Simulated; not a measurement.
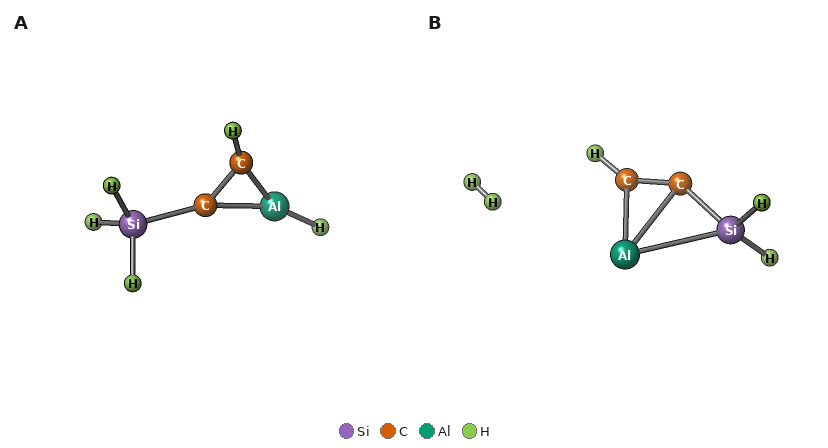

2 stationary structures of one formula. Geometries: PBE0-D4/def2-TZVP. Electronic energies: B3LYP-D4/def2-TZVPP, without zero-point energy. No frequency run is at hand to confirm each as a minimum. Each is one conformer, not always the lowest.

**Which structure is the most stable?**

A is lowest; B lies 68.7 kJ/mol above it.

Give E(B) − E(A) in kJ/mol at these levels too: r2SCAN-D4/def2-TZVPP; PBE-D4/def2-TZVPP; ωB97M-V/def2-TZVPP; RHF-CCSD(T) (frozen core)/def2-TZVPP; PBE0-D4/def2-TZVPP; B3LYP-D4/def2-TZVPP.

| level | E(B) − E(A) (kJ/mol) |
| --- | --- |
| r2SCAN-D4/def2-TZVPP | +67.8 |
| PBE-D4/def2-TZVPP | +46.5 |
| ωB97M-V/def2-TZVPP | +79.2 |
| RHF-CCSD(T) (frozen core)/def2-TZVPP | +66.4 |
| PBE0-D4/def2-TZVPP | +71.1 |
| B3LYP-D4/def2-TZVPP | +68.7 |

Timing: 12 timed runs behind this (inputs of 9 atoms) needed 3.8 to 78 s of wall time each (median 6 s), on 2 threads of Intel Xeon Platinum 8259CL. The hosts were shared, so the times are rough. The program was a development build.
